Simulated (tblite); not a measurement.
## Molecular dynamics, with input and output: C$_{4}$H$_{12}$AlAs (part 1 of 2)

- system: C$_{4}$H$_{12}$AlAs, SMILES C=CC[CH2][AlH2-][AsH3+]
- method: IPEA1-xTB, R-SCC (tblite 0.8.0)

The geometry comes from this level: GFN2-xTB.

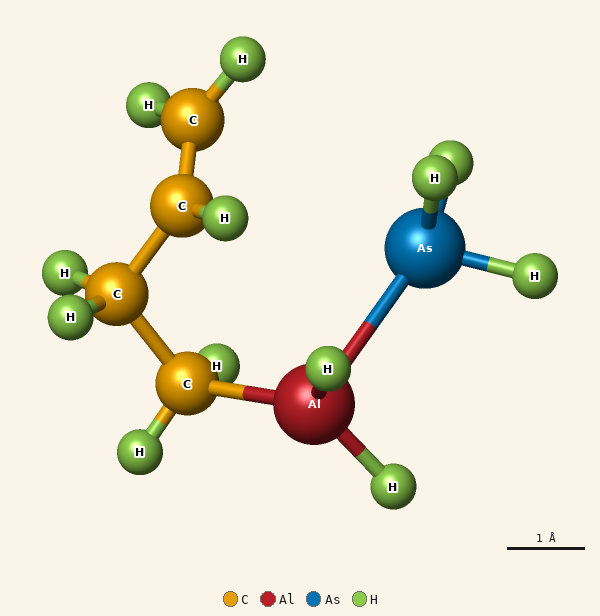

Figure 1. The input geometry (ball-and-stick view, seen at a tilt). Sticks mark near contacts. Bond lengths as drawn: Al–As 2.65 Å, Al–C 2.01 Å, Al–H 1.57 Å, As–H 1.49 to 1.50 Å, C–C 1.32 to 1.55 Å and C–H 1.08 to 1.11 Å.

**Input (run.py)**
```python
import json
import numpy as np
from ase import Atom, Atoms
from tblite.ase import TBLite
from ase.units import Debye
from ase import units
from ase.md.velocitydistribution import MaxwellBoltzmannDistribution, Stationary, ZeroRotation
from ase.md.verlet import VelocityVerlet

atoms = Atoms([
    Atom("C", (0.519250, -2.136590, -0.263670)),
    Atom("C", (1.030360, -0.926370, -0.109800)),
    Atom("C", (1.447810, -0.013140, -1.211100)),
    Atom("C", (0.450640, 1.166440, -1.265850)),
    Atom("Al", (-0.185000, 1.895800, 0.497930)),
    Atom("As", (-1.839510, -0.051440, 1.210270)),
    Atom("H", (0.424520, -2.590820, -1.237590)),
    Atom("H", (0.213350, -2.740200, 0.578440)),
    Atom("H", (1.142240, -0.494790, 0.887110)),
    Atom("H", (2.445920, 0.374380, -0.991730)),
    Atom("H", (1.487870, -0.548040, -2.164710)),
    Atom("H", (0.844500, 1.918680, -1.964770)),
    Atom("H", (-0.473740, 0.793710, -1.753130)),
    Atom("H", (0.588640, 1.785140, 1.861790)),
    Atom("H", (-1.301300, 2.993430, 0.496450)),
    Atom("H", (-2.912650, 0.531720, 2.061230)),
    Atom("H", (-1.216230, -0.680750, 2.403830)),
    Atom("H", (-2.666670, -1.277160, 0.965300)),
])
start = atoms.get_positions()

atoms.calc = TBLite(method="IPEA1-xTB", charge=0, verbosity=0)
MaxwellBoltzmannDistribution(atoms, temperature_K=600, rng=np.random.default_rng(532))
Stationary(atoms)
ZeroRotation(atoms)
dyn = VelocityVerlet(atoms, timestep=0.1 * units.fs, trajectory="md.traj", logfile="-", loginterval=30)
dyn.run(600)
print(f"E: {atoms.get_potential_energy():.6f} eV")
print(f"Dipole: {np.linalg.norm(atoms.get_dipole_moment()) / Debye:.4f} D")
for a, q in zip(atoms, atoms.get_charges()):
    print(f"{a.symbol}{a.index + 1} {q:+.4f}")
print("Final positions (angstrom):")
for a in atoms:
    print(f"{a.symbol:<2} {a.x:12.6f} {a.y:12.6f} {a.z:12.6f}")
json.dump(dict(energy=atoms.get_potential_energy(), forces=atoms.get_forces().tolist(), dipole=atoms.get_dipole_moment().tolist(), charges=atoms.get_charges().tolist(),
               symbols=atoms.get_chemical_symbols(), start=start.tolist(), final=atoms.positions.tolist()), open("results.json", "w"))
```

Run on 1 thread of Intel Xeon @ 2.50GHz (Skylake/Cascade Lake), 189 GiB of memory available, shared host.

Launched with:
```bash
python run.py
```

**What the program printed**
```
Time[ps]      Etot[eV]     Epot[eV]     Ekin[eV]    T[K]
0.0000        -556.6026    -557.9037       1.3011   559.2
0.0030        -556.6024    -557.4247       0.8223   353.4
0.0060        -556.6025    -557.3062       0.7037   302.4
0.0090        -556.6026    -557.3771       0.7746   332.9
0.0120        -556.6024    -557.1659       0.5635   242.2
0.0150        -556.6025    -557.2606       0.6581   282.8
0.0180        -556.6025    -557.3287       0.7262   312.1
0.0210        -556.6025    -557.3038       0.7014   301.5
0.0240        -556.6026    -557.4657       0.8631   370.9
0.0270        -556.6025    -557.3662       0.7638   328.3
0.0300        -556.6025    -557.3139       0.7114   305.8
0.0330        -556.6025    -557.3838       0.7813   335.8
0.0360        -556.6025    -557.3382       0.7357   316.2
0.0390        -556.6025    -557.2619       0.6594   283.4
0.0420        -556.6026    -557.5640       0.9614   413.2
0.0450        -556.6025    -557.4441       0.8417   361.7
0.0480        -556.6025    -557.3807       0.7782   334.5
0.0510        -556.6025    -557.5573       0.9547   410.3
0.0540        -556.6026    -557.6179       1.0153   436.4
0.0570        -556.6025    -557.4669       0.8644   371.5
0.0600        -556.6026    -557.5928       0.9902   425.6
E: -557.592782 eV
Dipole: 4.1202 D
C1 -0.0562
C2 -0.0159
C3 -0.0315
C4 -0.1177
Al5 +0.1471
As6 +0.0457
H7 +0.0392
H8 +0.0274
H9 +0.0400
H10 +0.0132
H11 +0.0148
H12 +0.0147
H13 +0.0077
H14 -0.1507
H15 -0.1251
H16 +0.0551
H17 +0.0497
H18 +0.0426
Final positions (angstrom):
C      0.434881    -2.107044    -0.301441
C      1.309720    -1.093508    -0.204433
C      1.563040     0.019645    -1.231000
C      0.557714     1.184964    -1.207137
Al    -0.365903     1.819211     0.437959
As    -1.839589    -0.009820     1.284714
H     -0.330791    -2.313929    -1.087777
H      0.413847    -2.898640     0.454522
H      1.954043    -1.108252     0.715086
H      2.577886     0.447627    -1.001143
H      1.574922    -0.472328    -2.239469
H      1.030969     1.916913    -1.904872
H     -0.250327     0.879002    -1.864622
H      0.702582     2.182106     1.476863
H     -1.584995     2.729948     0.248148
H     -3.076476     0.230845     2.106718
H     -2.006902    -1.459843     1.390379
H     -2.552497    -0.083451     0.035661
```

**Trajectory as extended XYZ (Å, eV, eV/Å), 21 frames, from step=0 to step=600**
```
18
Properties=species:S:1:pos:R:3:forces:R:3 step=0 time_fs=0.0 energy=-557.90367 temperature=559.2
C     0.5192   -2.1366   -0.2637   -0.1464  -0.0358   0.0213
C     1.0304   -0.9264   -0.1098    0.1696   0.1914   0.2510
C     1.4478   -0.0131   -1.2111   -0.1323   0.1412   0.0039
C     0.4506    1.1664   -1.2658   -0.3049   0.2246   0.2302
Al   -0.1850    1.8958    0.4979   -0.5617  -0.3519   0.4561
As   -1.8395   -0.0514    1.2103   -0.0875  -0.1959   0.6060
H     0.4245   -2.5908   -1.2376   -0.1043  -0.1521  -0.0925
H     0.2134   -2.7402    0.5784    0.0013  -0.1719   0.0572
H     1.1422   -0.4948    0.8871    0.1169  -0.1680  -0.0021
H     2.4459    0.3744   -0.9917    0.1053  -0.0379  -0.0761
H     1.4879   -0.5480   -2.1647    0.0445   0.0739   0.0302
H     0.8445    1.9187   -1.9648    0.0935  -0.0343  -0.1025
H    -0.4737    0.7937   -1.7531    0.1369  -0.0116  -0.1412
H     0.5886    1.7851    1.8618   -0.2357   0.0989  -0.4740
H    -1.3013    2.9934    0.4965    0.3453  -0.2487  -0.0345
H    -2.9127    0.5317    2.0612    0.2180  -0.1247  -0.2299
H    -1.2162   -0.6807    2.4038   -0.1231   0.1777  -0.4433
H    -2.6667   -1.2772    0.9653    0.4647   0.6251  -0.0597
18
Properties=species:S:1:pos:R:3:forces:R:3 step=30 time_fs=3.0 energy=-557.42468 temperature=353.4
C     0.5213   -2.1304   -0.2725   -0.3313  -1.2026  -1.5026
C     1.0258   -0.9273   -0.0961    1.1821   0.9684   0.0054
C     1.4511   -0.0191   -1.2278    1.2045   0.4106  -0.1464
C     0.4790    1.1673   -1.2585   -1.8724  -1.0074   1.8722
Al   -0.1839    1.9139    0.4961   -1.2185  -0.4074  -1.4372
As   -1.8447   -0.0605    1.2156    0.0555   0.9643   1.1261
H     0.4624   -2.5909   -1.3109   -0.1663   0.6662   2.1208
H     0.2284   -2.7104    0.5969   -0.0622  -0.3816  -0.4288
H     1.1773   -0.5451    0.9445   -0.0916  -0.2264  -1.1895
H     2.4921    0.4004   -1.0707   -1.2260  -0.7874   0.0875
H     1.4815   -0.4871   -2.2454   -0.1116  -0.1168   1.2724
H     0.8637    1.8662   -1.9505    0.2766   1.1468  -1.6276
H    -0.5166    0.7548   -1.6118    0.9277   0.4384  -0.5931
H     0.6055    1.7901    1.6760    0.8685   0.0027   1.6828
H    -1.2744    2.9961    0.4053    0.1017  -0.0763   0.0454
H    -2.9267    0.6123    2.0536    0.6910  -0.3924  -0.4873
H    -1.2439   -0.6858    2.4422   -0.4164   0.1589  -0.7670
H    -2.7645   -1.1512    0.9185    0.1890  -0.1580  -0.0333
18
Properties=species:S:1:pos:R:3:forces:R:3 step=60 time_fs=6.0 energy=-557.30619 temperature=302.4
C     0.5214   -2.1309   -0.2890    0.1083   0.7211   1.9258
C     1.0289   -0.9225   -0.0837    1.0235  -0.1819  -2.2111
C     1.4610   -0.0223   -1.2444   -0.5348   0.2765   1.2935
C     0.4963    1.1638   -1.2406   -0.1426   1.5109  -0.1478
Al   -0.1863    1.9306    0.4904   -0.7137  -0.6668  -1.2797
As   -1.8498   -0.0684    1.2221    0.4799   1.8333   0.1162
H     0.4841   -2.5519   -1.2458   -0.4707  -0.8861  -1.4241
H     0.2383   -2.7123    0.5831   -0.0945  -0.4114  -0.3323
H     1.2082   -0.6071    0.9229    0.1448   0.6602   0.5153
H     2.4592    0.3708   -1.1388    0.7974  -0.0128   0.6522
H     1.4654   -0.4430   -2.2384   -0.2833  -1.1223  -0.1665
H     0.8913    1.8806   -2.0396   -1.0545  -0.9783   0.7401
H    -0.4926    0.7479   -1.5228    0.1112   0.1704  -1.1567
H     0.6877    1.7966    1.6174    0.6999   0.0634   1.6088
H    -1.2389    2.9929    0.3182   -0.1764   0.1795   0.1486
H    -2.8872    0.6631    2.0084    0.3361  -0.1290  -0.1325
H    -1.3033   -0.6808    2.4222   -0.1464  -0.3495  -0.0557
H    -2.8464   -1.0370    0.8680   -0.0841  -0.6769  -0.0942
18
Properties=species:S:1:pos:R:3:forces:R:3 step=90 time_fs=9.0 energy=-557.37710 temperature=332.9
C     0.5220   -2.1277   -0.2948    0.2192   0.4491   0.7509
C     1.0396   -0.9186   -0.0855    0.9146  -0.6732  -1.8945
C     1.4682   -0.0236   -1.2526   -0.6521  -0.0904   1.4497
C     0.5115    1.1693   -1.2226    0.1139   1.2415  -0.8251
Al   -0.1908    1.9452    0.4808    0.7090  -0.9671   0.3428
As   -1.8544   -0.0743    1.2286    0.5514   1.4716  -1.5537
H     0.4684   -2.5705   -1.2655   -0.3694  -0.2015  -0.5261
H     0.2401   -2.7489    0.5430   -0.0883  -0.2893   0.0270
H     1.2487   -0.6204    0.9284    0.0357   0.5810   0.2015
H     2.4792    0.3341   -1.1566    0.7747   0.0437   0.4911
H     1.4266   -0.4849   -2.2324   -0.1945  -0.7644  -0.0505
H     0.8431    1.8327   -2.0839   -0.5712  -0.4915   0.9052
H    -0.4581    0.7550   -1.5272   -0.5131  -0.1610  -0.8680
H     0.8204    1.8095    1.6858   -0.7696   0.2674  -0.1461
H    -1.2171    3.0037    0.2442   -0.2446   0.2480   0.2930
H    -2.8226    0.7056    1.9542   -0.4646   0.4611   0.5050
H    -1.3746   -0.7066    2.3995    0.1498  -0.8505   0.7757
H    -2.9290   -0.9735    0.8118    0.3992  -0.2744   0.1222
18
Properties=species:S:1:pos:R:3:forces:R:3 step=120 time_fs=12.0 energy=-557.16592 temperature=242.2
C     0.5239   -2.1220   -0.2952   -0.1959  -1.1906  -1.5654
C     1.0569   -0.9190   -0.1001    0.9345  -0.4754   0.1550
C     1.4716   -0.0257   -1.2510    0.8807  -0.5448   0.4402
C     0.5260    1.1821   -1.2095   -1.7176  -1.3513  -0.1379
Al   -0.1934    1.9567    0.4721    0.9460  -0.8467   0.9008
As   -1.8583   -0.0786    1.2336    0.5469   0.8726  -0.7931
H     0.4233   -2.6042   -1.3268    0.0295   1.2281   1.9279
H     0.2361   -2.8064    0.5010    0.1122   0.2816  -0.0356
H     1.2902   -0.5880    0.9432   -0.3407  -0.1005  -1.2243
H     2.5492    0.2969   -1.1356   -1.3600  -0.4782  -0.1260
H     1.3742   -0.5843   -2.2228    0.2600   0.6287   1.0968
H     0.7540    1.7572   -2.0710    0.8609   1.6047  -1.1823
H    -0.4548    0.7529   -1.5985    0.3260   0.0382   0.3471
H     0.8941    1.8440    1.7499   -1.3280   0.2825  -0.8479
H    -1.2144    3.0336    0.1953   -0.0630   0.0234   0.4107
H    -2.7900    0.7808    1.9376   -0.3091   0.1830   0.4118
H    -1.4395   -0.7960    2.4284   -0.2662  -0.2329  -0.0998
H    -2.9790   -0.9345    0.7659    0.6837   0.0777   0.3222
18
Properties=species:S:1:pos:R:3:forces:R:3 step=150 time_fs=15.0 energy=-557.26061 temperature=282.8
C     0.5248   -2.1228   -0.3040    0.1055   0.2034   0.9541
C     1.0804   -0.9235   -0.1149    0.0265  -1.1053   0.0490
C     1.4796   -0.0314   -1.2454   -0.4620  -0.4495   0.7171
C     0.5298    1.1877   -1.2001   -1.3176  -0.6487  -2.4378
Al   -0.1930    1.9656    0.4661    0.6366  -0.5324   0.8829
As   -1.8616   -0.0817    1.2377    0.5724   1.1361   0.5424
H     0.3763   -2.5527   -1.2636   -0.1667  -0.0564  -1.1507
H     0.2407   -2.8427    0.4603    0.1824   0.4788   0.3673
H     1.3080   -0.5575    0.8768   -0.0113   0.0487   0.3556
H     2.5303    0.2282   -1.1210    0.0731   0.2169  -0.2014
H     1.3409   -0.6417   -2.1404    0.3104   0.5053  -0.4680
H     0.7247    1.7885   -2.1197    0.7708   0.4185   0.7380
H    -0.4309    0.7521   -1.6463    0.3025   0.0191   0.7871
H     0.8581    1.9020    1.7461   -1.2066   0.1899  -0.8124
H    -1.2174    3.0654    0.1810    0.0915  -0.2170   0.4228
H    -2.7809    0.8677    1.9535    0.3036  -0.6313  -0.0845
H    -1.5248   -0.9053    2.4512   -0.4426   0.4777  -0.8198
H    -2.9757   -0.8925    0.7451    0.2315  -0.0540   0.1584
18
Properties=species:S:1:pos:R:3:forces:R:3 step=180 time_fs=18.0 energy=-557.32874 temperature=312.1
C     0.5264   -2.1229   -0.3074    0.1072   0.4803   0.6413
C     1.1043   -0.9356   -0.1291   -0.4704  -1.0030   0.5785
C     1.4843   -0.0400   -1.2349   -1.3051   0.1000   0.3127
C     0.5248    1.1886   -1.2064    0.3172   0.3685  -2.3288
Al   -0.1908    1.9728    0.4627   -0.0811  -0.4062   0.0985
As   -1.8642   -0.0835    1.2423    0.9882   1.5898   0.6939
H     0.3150   -2.4977   -1.2782   -0.1180  -0.2434  -1.0969
H     0.2595   -2.8420    0.4499    0.0712   0.1720   0.5743
H     1.3239   -0.5244    0.8349    0.1748  -0.0964   1.0305
H     2.5192    0.1772   -1.1221    1.2183   0.7204  -0.1043
H     1.3325   -0.6588   -2.0962    0.1894   0.1375  -1.5316
H     0.7604    1.8597   -2.1181    0.3290  -0.6872   1.6187
H    -0.3896    0.7504   -1.6361   -0.7567  -0.2992  -0.0112
H     0.7237    1.9761    1.6788   -0.3009   0.0536   0.1887
H    -1.2144    3.0804    0.2020   -0.0115  -0.2264   0.2680
H    -2.7503    0.9052    1.9652    0.3082  -0.8011  -0.1861
H    -1.6449   -0.9788    2.4111   -0.1514   0.4831  -0.4747
H    -2.9551   -0.8566    0.7357   -0.5086  -0.3426  -0.2716
18
Properties=species:S:1:pos:R:3:forces:R:3 step=210 time_fs=21.0 energy=-557.30384 temperature=301.5
C     0.5281   -2.1204   -0.3074   -0.8696  -0.8842  -1.8365
C     1.1255   -0.9540   -0.1382   -0.0243   0.3391   2.2064
C     1.4819   -0.0483   -1.2234    0.8897   0.1904  -1.8057
C     0.5209    1.1906   -1.2277    0.0530  -1.1307   0.5542
Al   -0.1889    1.9785    0.4593   -1.1742  -0.6877  -1.6032
As   -1.8657   -0.0836    1.2476    0.9495   1.2455  -0.6805
H     0.2500   -2.4592   -1.3650    0.6524   0.4470   2.1422
H     0.2849   -2.8235    0.4817    0.0008   0.1586  -0.0871
H     1.3508   -0.5065    0.8617   -0.1104  -0.9676  -0.6260
H     2.5794    0.1797   -1.1344   -1.2629   0.2344  -0.2049
H     1.3438   -0.6522   -2.1577    0.3871   0.9763   0.3736
H     0.8281    1.8876   -2.0003    0.3801   0.2810  -0.5227
H    -0.4014    0.7290   -1.6234   -0.3514   0.1410  -0.4677
H     0.5694    2.0556    1.6377    1.1419   0.0187   2.1183
H    -1.2139    3.0773    0.2451   -0.2985  -0.0453   0.0036
H    -2.6978    0.8799    1.9645   -0.3152  -0.1470   0.1968
H    -1.7772   -1.0162    2.3359    0.2366  -0.2139   0.5556
H    -2.9703   -0.8445    0.7060   -0.2846   0.0444  -0.3161
18
Properties=species:S:1:pos:R:3:forces:R:3 step=240 time_fs=24.0 energy=-557.46566 temperature=370.9
C     0.5246   -2.1229   -0.3175   -0.1698   0.0463   0.7846
C     1.1461   -0.9709   -0.1333   -0.1490   0.2814   0.8926
C     1.4841   -0.0548   -1.2237    0.4310   0.7913  -1.8593
C     0.5170    1.1849   -1.2464   -0.5380  -1.5577   1.3468
Al   -0.1902    1.9821    0.4518   -0.4852  -0.7241  -0.3676
As   -1.8661   -0.0823    1.2522    0.6807   0.1179  -1.3048
H     0.2297   -2.3954   -1.3102   -0.0857  -0.6466  -0.3418
H     0.3098   -2.7931    0.5097   -0.1418  -0.0566  -0.3037
H     1.3730   -0.5608    0.8540    0.1996  -0.4728   0.0779
H     2.5573    0.2073   -1.1607   -0.5874   0.3341   0.1416
H     1.3842   -0.5747   -2.2020    0.0778   0.2314   0.5435
H     0.9259    1.9320   -1.9130   -0.0670   0.1428  -0.8869
H    -0.4374    0.7222   -1.6474    0.8272   0.8745  -0.4205
H     0.4935    2.1356    1.7490    0.4612  -0.1607   0.7798
H    -1.2373    3.0691    0.2895   -0.3557  -0.0086  -0.1363
H    -2.6723    0.8425    1.9811   -0.8252   0.4842   0.5421
H    -1.8913   -1.0669    2.3001    0.3635  -0.2533   0.5605
H    -3.0071   -0.8277    0.6515    0.3637   0.5764  -0.0486
18
Properties=species:S:1:pos:R:3:forces:R:3 step=270 time_fs=27.0 energy=-557.36624 temperature=328.3
C     0.5200   -2.1249   -0.3223    0.3386   0.7155   1.7017
C     1.1655   -0.9860   -0.1226   -0.3443  -0.0181  -1.1880
C     1.4883   -0.0557   -1.2358   -1.1215   1.2211   0.1511
C     0.5108    1.1698   -1.2562    1.0614   0.6642   0.6911
Al   -0.1932    1.9834    0.4430   -0.1126  -0.4230   1.1609
As   -1.8658   -0.0807    1.2554   -0.0614  -0.0278   0.0234
H     0.2012   -2.3831   -1.2836   -0.5071  -0.9412  -1.5130
H     0.3222   -2.7697    0.5161   -0.2980  -0.5014  -0.0024
H     1.4136   -0.6534    0.8574    0.5551   0.2490   0.9683
H     2.4986    0.2672   -1.1742    1.3717   0.6954   0.5225
H     1.4306   -0.4829   -2.2138   -0.2807  -1.0987  -0.8059
H     1.0123    1.9782   -1.8907   -1.1014  -1.2989   0.3742
H    -0.4172    0.7812   -1.7100    0.1640   0.4444  -0.6452
H     0.4598    2.2012    1.9280   -0.2393  -0.4199  -0.9937
H    -1.2889    3.0585    0.3232   -0.0975  -0.1907  -0.1496
H    -2.7081    0.8361    2.0363   -0.1963  -0.1142  -0.0461
H    -1.9745   -1.1332    2.3061    0.4147   0.4805  -0.2973
H    -3.0168   -0.7655    0.5914    0.4547   0.5634   0.0480
```

Timing: the tblite run behind this (18 atoms in its input) took 24 s (wall time) on one thread of Intel Xeon at 2.5 GHz (Skylake/Cascade Lake). The machine was shared with other jobs.
